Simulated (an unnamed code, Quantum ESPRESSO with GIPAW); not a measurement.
# ¹⁷O NMR of Ca₁₀Si₃P₄O₂₆ glass, atom by atom

Phosphosilicate glass of composition Ca₁₀Si₃P₄O₂₆, as a cell of 43 atoms that classical molecular dynamics quenched from the melt and PBE relaxed. Each point is one O atom, with its shielding from a GIPAW calculation (PBE, Quantum ESPRESSO) and its coupling from the field gradient by the unnamed code.

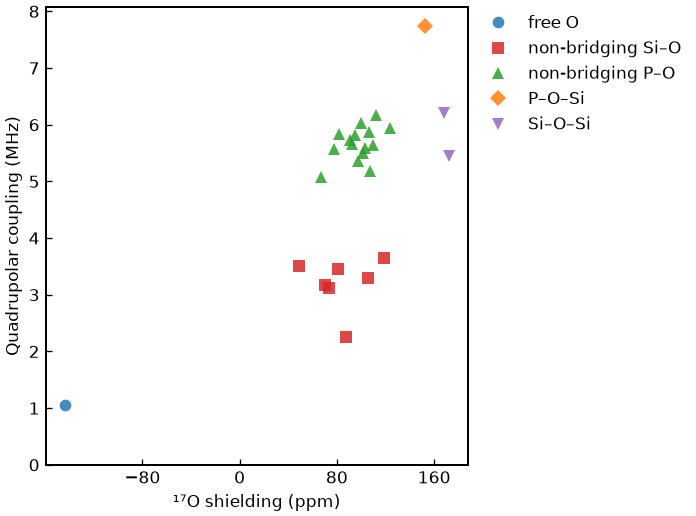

Oxygens bound to one Si and not bridging average 83.7 ppm and oxygens in Si–O–Si bridges 170.0 ppm. The two don't overlap on this axis. The coupling parts them too: 5.8 MHz on average for the second, 3.2 MHz for the first. Computed so, ¹⁷O couplings come out about 10 to 20 % above those measured in silica. Real glasses cool far more slowly; the model shows how kinds of atom differ, and its counts of them shouldn't be taken over.

Measured cost of this study's runs, whether or not they are used above (PBE, Ca10Si3P4O26, 43 atoms), on shared hosts:

| program | run | k-mesh | cutoff | hardware | wall time |
| --- | --- | --- | --- | --- | --- |
| unnamed code | cell relaxation | 2×2×2 | 420 eV | 4 threads of Arm Neoverse V1 | 5.2 min |
| unnamed code | SCF and fields at the nuclei | 2×2×2 | 420 eV | 4 threads of Arm Neoverse V1 | 40 s |

Each time is that of one step. Some steps read the files of earlier runs, which need not all be listed here.

[This study's Quantum ESPRESSO runs used a patched development version (8.0dev).]
